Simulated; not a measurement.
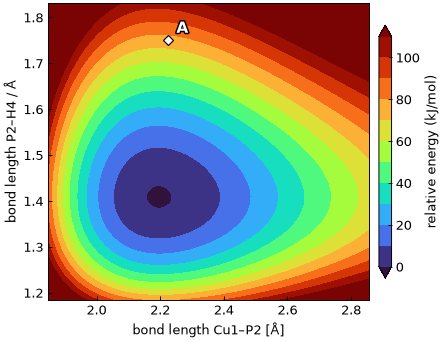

Cu(PH3)(CN). 
- The first coordinate is: bond length Cu1–P2; the second: bond length P2–H4.
- Nothing is relaxed (all other coordinates rigid).
- Grid: 9 × 9 points.
- Energies: kJ/mol, counted from the lowest grid point.
- Method: RKS PBE0-D4/def2-TZVP.

In the figure: filled contours, one colour for all values above the top of the scale, the point A. Between grid points the surface is interpolated.

### Which way does the force act at A, and how strong is it?

A, at bond length Cu1–P2 = 2.225 Å, bond length P2–H4 = 1.751 Å, is not a stationary point. The computed force is 24 kJ/mol for each Å towards smaller values of bond length Cu1–P2 and 340 kJ/mol for each Å towards smaller values of bond length P2–H4.

The run behind this (7 atoms in its input) took 13 min of wall time on one thread of Arm Neoverse V1. The host was shared, and the program was a development build.
